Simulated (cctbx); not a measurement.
# What bonding does to the structure factors of CuCl

CuCl in the cubic space group F4̄3m; a = 5.442 Å. Static structure factors of the conventional cell, from a PBE density from GPAW (a 450 eV cutoff and 6 × 6 × 6 k-points), are set against those of free spherical atoms at the same places. The cell and the atoms were relaxed with PBE first.

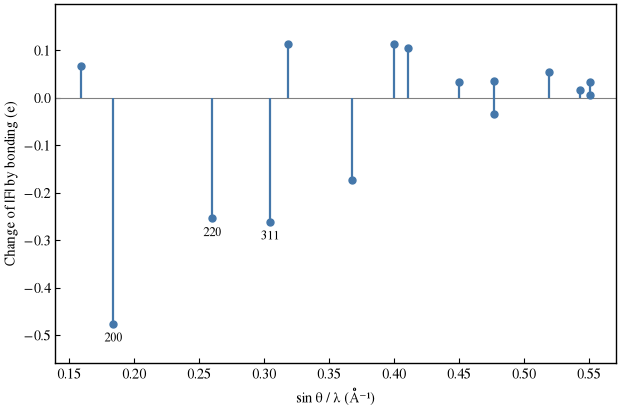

Among the reflections shown the largest change is on 200: |F| goes from 45.99 to 45.52 e, a change of −1.0 %. Past 0.37 Å⁻¹ no reflection shown changes by more than 0.18 e. The outer electrons, which bonding moves, are spread out in space, so they scatter to low angles; the compact cores rule the rest.

| reflection | d (Å) | free atoms (e) | crystal (e) | change (e) |
| --- | --- | --- | --- | --- |
| 111 | 3.142 | 113.02 | 113.09 | 0.066 |
| 200 | 2.721 | 45.99 | 45.52 | −0.476 |
| 220 | 1.924 | 126.39 | 126.13 | −0.254 |
| 311 | 1.641 | 87.05 | 86.79 | −0.261 |
| 222 | 1.571 | 39.32 | 39.43 | 0.114 |
| 400 | 1.361 | 104.15 | 103.97 | −0.174 |
| 331 | 1.249 | 73.48 | 73.59 | 0.113 |
| 420 | 1.217 | 32.26 | 32.37 | 0.105 |

Unless a measurement is named, the values are calculated.

Wall times in the study that this comes from, which may hold more runs than are used here (CuCl), on shared hosts:

| program | run | level | atoms | k-mesh | cutoff | hardware | wall time |
| --- | --- | --- | --- | --- | --- | --- | --- |
| GPAW | SCF and density | PBE | 2 | 6×6×6 | 450 eV | 4 MPI ranks of Arm Neoverse V1 | 4.1 s |
| cctbx | structure factors | – | – | – | – | 1 thread of Arm Neoverse V1 | 0.24 s |

Each time is that of one step. Some steps read the files of earlier runs, which need not all be listed here.
